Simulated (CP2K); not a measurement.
# Acetylacetonitrile: bond lengths and angles

Acetylacetonitrile (C₄H₅NO), its geometry optimised with PBE in CP2K. Hydrogen atoms carry no label.

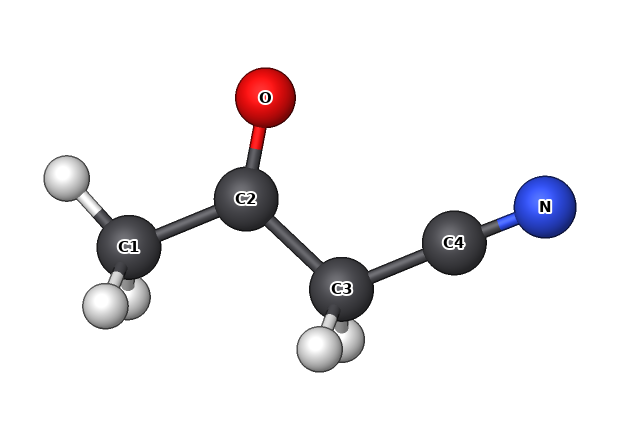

All atoms other than hydrogen lie in one plane, to within 0.01 Å. Among the bonds without hydrogen the shortest is a C–N bond with 1.163 Å, the longest a C–C bond with 1.547 Å.

| bond | length (Å) |
| --- | --- |
| C1–C2 | 1.511 |
| C2–O | 1.218 |
| C2–C3 | 1.547 |
| C3–C4 | 1.455 |
| C4–N | 1.163 |

| angle | degrees |
| --- | --- |
| C1–C2–O | 123.5 |
| C1–C2–C3 | 114.4 |
| O–C2–C3 | 122.1 |
| C2–C3–C4 | 114.5 |
| C3–C4–N | 179.2 |

Run time: 3.7 min on 2 threads of Arm Neoverse V2, shared host (CP2K, relaxation, PBE, C4H5NO, 11 atoms, basis TZV2P-MOLOPT).
